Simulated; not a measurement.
# Single-point calculation, with input and output: Ta

System: Ta (Pm-3n, 8 atoms in the cell).
Method: DFT PBE, scalar-relativistic, plane waves, PAW, no spin polarisation.

Figures and captions count atoms from 1; the log counts them from 0 in places.

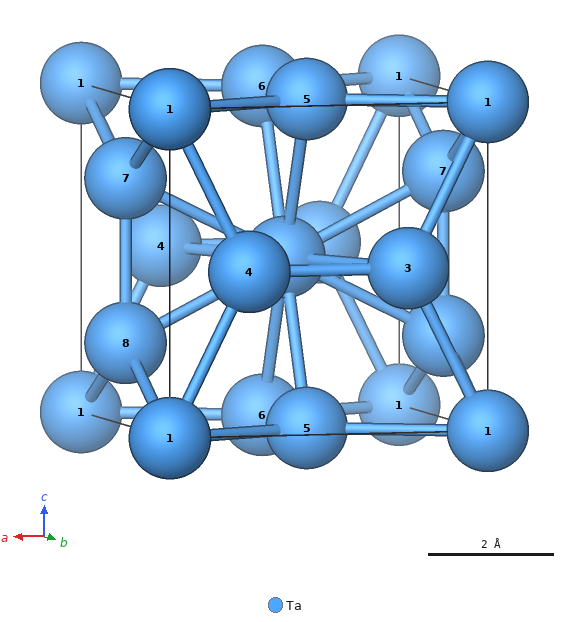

**Figure 1.** The structure as given in the input (ball-and-stick view of the cell of the calculation, seen at an oblique angle; atoms are numbered from 1 in the order of the input). Near neighbours in the crystal (not all of them lie inside the picture): Ta has 12 Ta at 2.95 Å; Ta has 6 Ta at 2.64 to 2.95 Å.

**Input**
```yaml
crystal:
  lattice:
    - [5.281, 0.0, 0.0]
    - [0.0, 5.281, 0.0]
    - [0.0, 0.0, 5.281]
  atoms:
    - { symbol: Ta, position: [0.0, 0.0, 0.0] }
    - { symbol: Ta, position: [0.5, 0.5, 0.5] }
    - { symbol: Ta, position: [0.25, 0.0, 0.5] }
    - { symbol: Ta, position: [0.75, 0.0, 0.5] }
    - { symbol: Ta, position: [0.5, 0.75, 0.0] }
    - { symbol: Ta, position: [0.5, 0.25, 0.0] }
    - { symbol: Ta, position: [0.0, 0.5, 0.75] }
    - { symbol: Ta, position: [0.0, 0.5, 0.25] }
basis:
  ecutwfc: 420
kpoints:
  mp_grid: { grid: [4, 4, 4] }
hamiltonian:
  xc: pbe
scf:
  occupations: { method: gaussian, width: 0.1 }
output:
  forces: true
  stress: true
  eigenvalues: true
```

Launched with:
```bash
dft run input.yaml --threads 2 --pin off --max-ram 5120MiB --backend cpu --events-out ev --progress --plain --runs-dir out
```

**The program's output**
```
Engine: dft, aarch64-unknown-linux-gnu
Pseudopotentials: kind: paw
Pseudopotential: Ta, paw, valence charge 13, recommended cutoff 420 eV (normal), Ta.paw
Functional definition: PBE
  parameter kappa = 0.804
  parameter beta = 0.06672455060314922
  exchange = pbe_x(kappa = kappa, mu = beta*pi^2/3)
  correlation = pbe_c(beta = beta)
Crystal: 8 atoms, lattice volume = 147.282 Å³
Basis set: ecut = 420 eV, 2897 PW (Γ), exchange–correlation on 72×72×72 points (8 copies of the dense FFT grid, shifted against one another)
Bands: 63, of which v1, the nominal top of the filled ones, is band 52 counted from 1 (51 counted from 0)
Symmetry: 48 space group operations
Space group: Pm-3n (ITA 223), of the structure as read, at distance tolerance 5.3e-5 Å
k-points: 10 of 64
Non-local potential: Ta, projectors of the file, l = 0: 3, l = 1: 2, l = 2: 2, l = 3: 1
PAW form: soft (Blöchl's): semilocal exchange-correlation on the pseudo side does not see the compensation charge
PAW one-centre angular grid: Ta, 590 points (default); XC on 64 Gauss nodes
Initial density: superposition of atomic densities (neutral atoms: chi_scale 0, normalization atom), corrected by the library's trained network
Initial wavefunctions: pseudopotential atomic-orbital guess
Functional: x = pbe(κ = 0.804, μ = 0.2195149727645171), c = pbe(β = 0.06672455060314922)
SCF iter   1: F=—  HF=-79457.782781 eV  |F-HF|=—  |Δ(HF+E_count)|=         —  Δρ=5.45e-3  dr2=5.21e-2  ethr=1.77e-3  ⟨swp⟩=5.6  Hψ=2430  notcnv=0
preconditioner: auto → Resta (q_TF=auto, 2.575 Å⁻¹)  ε∞=23.7  [insulator: Δε(μ)=0.171 eV  Ē_g=4.064 eV  σ=0.100 eV  W_gap=0.67  n_scr=32 (ndim 8)  ℏωp=19.4 eV  f_vac=0.000  D(μ)=3.43/eV (n_scr^D=18)  ε∞_Penn≈23.7]
SCF iter   2: F=—  HF=-79457.776403 eV  |F-HF|=—  |Δ(HF+E_count)|=   6.38e-3  Δρ=3.21e-3  dr2=1.68e-2  ethr=5.01e-5  ⟨swp⟩=1.4  Hψ=741  notcnv=0
SCF iter   3: F=—  HF=-79457.774359 eV  |F-HF|=—  |Δ(HF+E_count)|=   2.04e-3  Δρ=3.01e-4  dr2=1.23e-4  ethr=1.62e-5  ⟨swp⟩=2.0  Hψ=782  notcnv=0
automatic band count: iteration 3 solves 62 bands in place of 63: the levels show a gap, and the empty bands left out lie too high to hold charge; the band table lists the bands solved (type scf.n_extra_bands for more)
SCF iter   4: F=—  HF=-79457.774345 eV  |F-HF|=—  |Δ(HF+E_count)|=   1.40e-5  Δρ=6.81e-5  dr2=6.81e-6  ethr=1.18e-7  ⟨swp⟩=2.0  Hψ=817  notcnv=0
SCF iter   5: F=—  HF=-79457.774488 eV  |F-HF|=—  |Δ(HF+E_count)|=   1.42e-4  Δρ=9.16e-6  dr2=9.93e-8  ethr=9.62e-11  ⟨swp⟩=8.1  Hψ=3145  notcnv=0
SCF iter   6: F=-79457.774488 eV  HF=-79457.774488 eV  |F-HF|=3.64e-10  |Δ(HF+E_count)|=   3.87e-9  Δρ=1.44e-6  dr2=2.23e-9  ethr=9.55e-11  ⟨swp⟩=2.9  Hψ=2031  notcnv=0
SCF 1 converged in 6 iterations: F = -79457.774488 eV  dr2 = 2.23e-9
  greatest PAW one-centre occupation: 0.999 electrons in one spin orbital (limit 2), on the Ta atom at site 7 (counted from 0), in its partial waves of l = 0
```

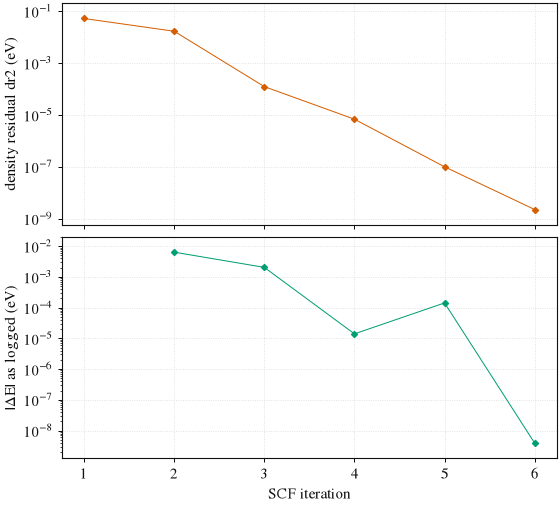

**Figure 2.** Convergence of the self-consistent field: density residual dr2 and size of the energy change against the SCF iteration. The residual falls at every step.

```
SCF converged after 6 iterations
Free energy (F): -79457.774488 eV
Harris-Foulkes:  -79457.774488 eV  (|F-HF|=3.64e-10)
Internal energy: -79457.756082 eV  (E = F + TS)
E sigma→0 (E₀):  -79457.765285 eV
Entropy (-TS):   -0.018406 eV (-2.301 meV/atom)
Fermi energy:    18.239415 eV
--- Per-component energies (eV) ---
  E_band       = -883.579174
  E_kinetic    = 2924.098154
  E_local      = -4520.293711  (includes V_loc(G=0)·N_el)
  E_nonlocal   = 115.747582
  E_hartree    = 1565.468708
  E_xc         = -1747.084534
  E_vxc        = -1631.455094  (∫ρ·V_xc dr)
  E_paw        = -67172.256951  (= ΣΔE_a)
  E_vpaw       = -902.613956  (= ΣTr[D̂ρ^β])
  E_aug_tail   = 0.001101  (compensation charges beyond the density's cutoff)
  E_ewald      = -10623.436431
  E_smearing   = -0.018406  (= −TS)
  E_closure    = -0.000000  (closes the sum)
  Σ components = -79457.774488   (vs F -79457.774488, Δ=0.00e0)
--- Forces (eV/Å), atoms counted from 1 ---
  atom   1  Ta     0.00000000     0.00000000     0.00000000
  atom   2  Ta     0.00000000    -0.00000000     0.00000000
  atom   3  Ta     0.00000000     0.00000000     0.00000000
  atom   4  Ta     0.00000000    -0.00000000     0.00000000
  atom   5  Ta    -0.00000000     0.00000000     0.00000000
  atom   6  Ta     0.00000000     0.00000000     0.00000000
  atom   7  Ta     0.00000000     0.00000000    -0.00000000
  atom   8  Ta     0.00000000     0.00000000     0.00000000
  max |Σ_I F_I| component: 4.66e-18 eV/Å
--- Stress (GPa, compression-positive) ---
        4.174821       0.000000       0.000000
        0.000000       4.174821       0.000000
        0.000000       0.000000       4.174821
  P = ⅓ Tr σ = 4.1748 GPa (41.748 kbar)
--- Band table (eV; the first three rows and the last of 10) ---
  k-point 0: bands = ["-49.0456", "-48.9790", "-48.9790", "-48.9532", "-48.9161", "-48.8573", "-48.8573", "-48.8573", "-16.3650", "-16.3650", "-16.2358", "-15.9658", "-15.9658", "-15.9658", "-15.7219", "-15.7219", "-15.7219", "-15.3780", "-15.3780", "-15.3780", "-15.2856", "-15.2856", "-15.2856", "-15.2039", "-15.2039", "-15.2039", "-15.1495", "-15.1495", "-15.1495", "-14.7367", "-14.7367", "-14.7367", "10.3743", "13.9476", "13.9476", "14.7177", "15.5110", "15.5110", "15.5110", "16.2042", "16.3026", "16.3026", "16.3026", "16.8966", "16.8966", "16.8966", "17.1395", "17.1789", "17.1789", "17.1789", "17.4953", "17.4953", "18.3637", "18.3637", "19.1099", "19.1099", "19.1099", "21.2727", "21.2727", "21.3314", "21.3314", "21.3314"]
  k-point 1: bands = ["-49.0330", "-48.9842", "-48.9665", "-48.9532", "-48.9191", "-48.8744", "-48.8573", "-48.8573", "-16.3783", "-16.3250", "-16.0999", "-15.9522", "-15.9522", "-15.8456", "-15.7628", "-15.7628", "-15.6210", "-15.3749", "-15.3749", "-15.3645", "-15.3135", "-15.3135", "-15.2992", "-15.2782", "-15.2592", "-15.1561", "-15.1561", "-15.1401", "-15.1401", "-14.9841", "-14.7398", "-14.7398", "10.8972", "13.5874", "14.1217", "14.3820", "15.3844", "15.3844", "15.8442", "16.0763", "16.0763", "16.2184", "16.3692", "16.6301", "16.7847", "16.8954", "17.0053", "17.0053", "17.6630", "17.6630", "17.9476", "18.0231", "18.4180", "18.5979", "18.9721", "18.9721", "19.7039", "19.8454", "20.9396", "20.9396", "21.2684", "21.4217"]
  k-point 2: bands = ["-49.0059", "-49.0059", "-48.9497", "-48.9497", "-48.9098", "-48.9098", "-48.8573", "-48.8573", "-16.3672", "-16.3672", "-15.9400", "-15.9400", "-15.7921", "-15.7921", "-15.6155", "-15.6155", "-15.5285", "-15.5285", "-15.4166", "-15.4166", "-15.4084", "-15.4084", "-15.3320", "-15.3320", "-15.2874", "-15.2874", "-15.1356", "-15.1356", "-15.1227", "-15.1227", "-14.7429", "-14.7429", "12.2280", "12.2280", "14.1786", "14.1786", "15.2360", "15.2360", "15.9133", "15.9133", "16.1657", "16.1657", "16.5680", "16.5680", "17.1277", "17.1277", "17.2968", "17.2968", "17.7927", "17.7927", "18.2016", "18.2016", "18.5823", "18.5823", "18.7145", "18.7145", "20.2703", "20.2703", "20.4637", "20.4637", "20.8198", "20.8198"]
  k-point 9: bands = ["-48.9533", "-48.9533", "-48.9234", "-48.9234", "-48.9234", "-48.9234", "-48.9234", "-48.9234", "-15.8201", "-15.8201", "-15.8201", "-15.8201", "-15.8201", "-15.8201", "-15.6142", "-15.6142", "-15.4137", "-15.4137", "-15.4137", "-15.4137", "-15.4137", "-15.4137", "-15.3400", "-15.3400", "-15.3400", "-15.3400", "-15.2599", "-15.2599", "-15.2599", "-15.2599", "-15.2599", "-15.2599", "14.5194", "14.5194", "14.5194", "14.5194", "14.5194", "14.5194", "14.8396", "14.8396", "16.5044", "16.5044", "16.5044", "16.5044", "17.3654", "17.3654", "17.3654", "17.3654", "17.3654", "17.3654", "18.1659", "18.1659", "18.1659", "18.1659", "18.1659", "18.1659", "21.0556", "21.0556", "21.0556", "21.0556", "21.0556", "21.0556"]
```

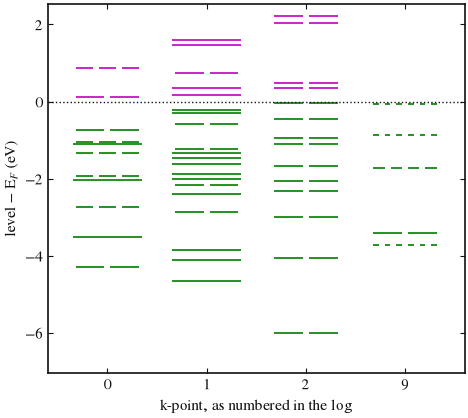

**Figure 3.** Kohn–Sham levels near the Fermi level (dotted) at the few k-points that the log prints; levels within 0.02 eV of each other stand side by side. The system is metallic on the full mesh.

**Results in brief**

```csv
quantity,value
outcome,converged
space group (tolerance 0.01 Å),Pm-3n (223)
electrons treated,104
free energy,−79457.7745 eV
Fermi energy,18.239 eV
gap on the k-point mesh,none (metallic)
pressure,4.17 GPa
largest force (length of the vector),under 0.001 eV/Å
hardware,"2 threads of Arm Neoverse V1, 24 GiB of memory available, shared host"
wall time,2.9 s (CPU time 5.7 s)
peak memory,0.43 GiB
```

**Remarks**

Spin–orbit coupling is left out, which matters for Ta.
